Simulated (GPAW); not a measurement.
# Where the electrons go in ZnSiAs₂

ZnSiAs₂ in the tetragonal space group I4̄2d, a = 5.671 Å and c = 11.038 Å. Plotted is the density by PBE in GPAW (a 450 eV cutoff and 4 × 4 × 4 k-points) minus the superposed densities of free spherical atoms, in a plane that holds the shortest As–Si distance. The cell and the atoms were relaxed with PBE first. Red marks more electrons than in the free atoms, blue fewer; grey discs hide the 0.65 Å about each nucleus in or near the plane.

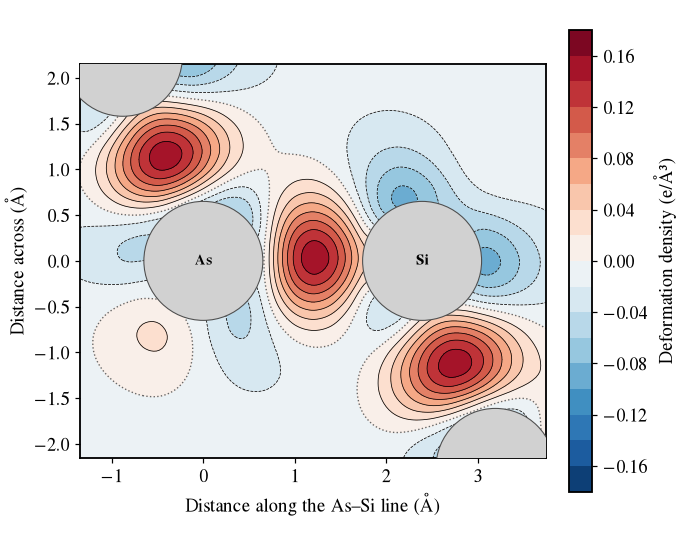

As and Si are 2.39 Å apart, and the deformation density between them is highest about halfway, at 0.163 e/Å³. Such a ridge between two nuclei is what a covalent bond looks like: electrons are shared there. Summed over the region nearest to each atom, the charges are As −0.13 e, Si +0.09 e and Zn +0.18 e (positive: electrons lost). Charges counted in this way are much smaller than oxidation numbers. Whether ZnSiAs₂ takes this structure at room conditions isn't tested here.

Values given without a source come from calculations.

The run (GPAW, SCF and density, PBE, ZnSiAs2, 8 atoms, k-mesh 4×4×4, cutoff 450 eV) took 20 s on 4 MPI ranks of Arm Neoverse V2, shared host.
